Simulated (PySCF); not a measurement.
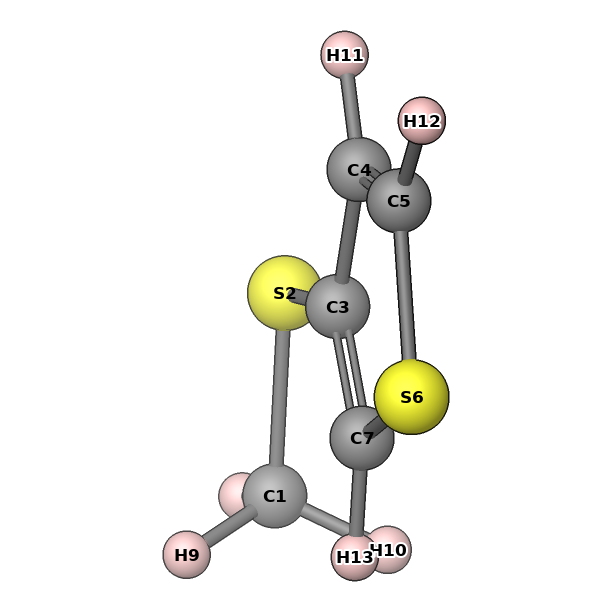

S2 lies behind C3. The molecule seen a little off the C3–S2 bond, C3 in front. Distant atoms are faded towards the background colour. Geometry: an end point of a reaction path computed with GFN2-xTB.

Question: What is the torsion angle C4–C3–S2–C1? The sign is positive where the front bond must turn clockwise to cover the back bond.

Answer: 180°, antiperiplanar (anti).

Cost: the PBE0/pcSseg-1 NMR shielding run behind this (13 atoms in its input) took 33 s of wall time on one thread of Arm Neoverse N1, with a peak memory of 0.74 GiB. The host was shared with other jobs.
